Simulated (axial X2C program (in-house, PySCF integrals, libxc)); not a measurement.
## Relativistic diatomic calculation for IV⁺

IV⁺, single determinant with M_S = 3/2 and |Λ| = 1 (not the lowest found). Computed at this level: PBE0, spin-free X2C-1e, I dyall-cv3z, V dyall-cv3z (cores contracted) (axial X2C program (in-house, PySCF integrals, libxc)).

## Input
```
{"zs": [53, 23], "q": 1, "bas": ["dyall-cv3z", "dyall-cv3z"], "levels": ["PBE0", "HF", "M06"], "cc": true, "r0": 2.67, "thr": -2.0, "nmax": 90, "npts": 10, "nst": 2, "ntry": 6}
```

The line is the task of a batch: nuclear charges, charge, bases, the levels to run, a first guess of the distance and further settings. This report covers PBE0 without spin-orbit coupling. The log is that of the reference distance 2.462 Å, started from orbitals converged before.

Hardware: 1 thread of Arm Neoverse N1, 98 GiB of memory available, shared host.

Launched within a batch (the task file carries these settings):
```bash
python <driver script> task.json out
```

## The program's output
```
spin-free X2C-1e  PBE0
basis functions 240  fitting functions 1269  grid points 5801
iter        total energy     max residual
   1      -8064.167360798     1.95e-05
   2      -8064.167360783     5.56e-05
   3      -8064.167360809     4.68e-06
   4      -8064.167360811     3.60e-06
converged
one-electron -11566.27374188  Coulomb 3468.39543413  exact exchange -56.20151794  xc functional -172.09688529  nuclear repulsion 262.00935017
```

## The points of the curve

```
R (Å)   E (hartree)  dipole (D; origin at the first atom, positive when the second is positive)  highest filled (eV)  lowest empty (eV)
2.314  −8064.159239                                                                       11.62               −11.88              −9.16
2.388  −8064.165094                                                                       12.09               −11.94              −9.22
2.462  −8064.167361                                                                       12.54               −11.98              −9.35
2.548  −8064.166642                                                                       13.03               −11.98              −9.50
2.634  −8064.163380                                                                       13.46               −11.97              −9.62
```

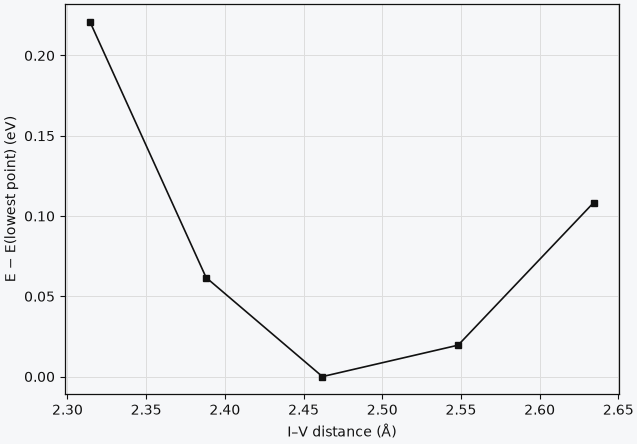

*Energy at 5 bond lengths, for one set of occupations held fixed; the line joins the points.*

A polynomial of degree 3 through 5 points gives rₑ = 2.485 Å, ωₑ = 301.5 cm⁻¹ and Bₑ = 0.07512 cm⁻¹. The minimum lies 2.34 eV below I + V⁺, each computed as one determinant at the same level.

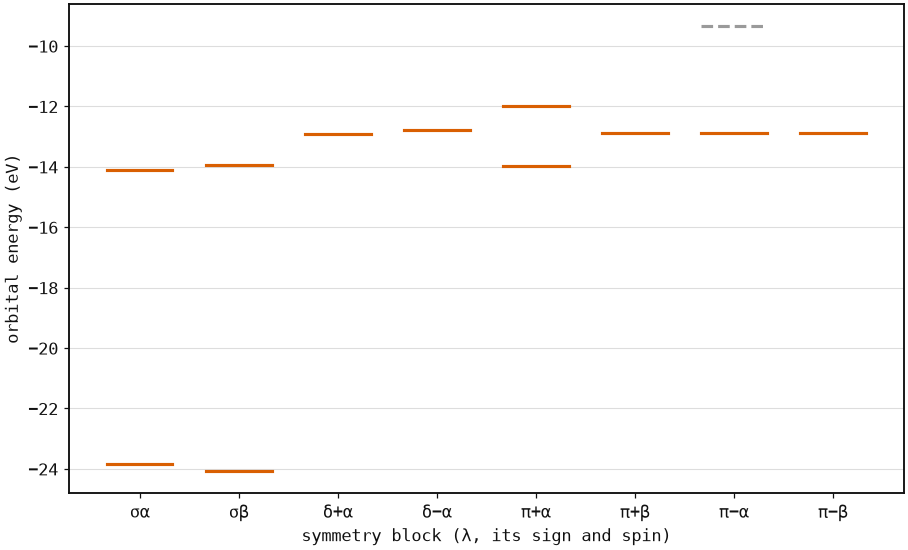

*Orbital energies near the frontier at 2.46 Å, filled (solid) and empty (dashed); a label such as π−α means λ = −1 and α spin.*

The highest filled orbital (π+α; 61 % I p, 29 % V d) lies at −11.98 eV, the lowest empty one (π−α; 70 % V d, 23 % I p) at −9.35 eV.

## Results in brief

```
                    quantity                value
                     outcome            converged
              bond length rₑ              2.485 Å
                          ωₑ           301.5 cm⁻¹
       energy at the minimum  −8064.16747 hartree
   depth below the fragments              2.34 eV
largest ⟨S²⟩ along the curve                 3.94
                   wall time                7.5 s
                 peak memory             0.78 GiB
```

## Remarks

To bear in mind: 5 of the 10 points asked for were kept.
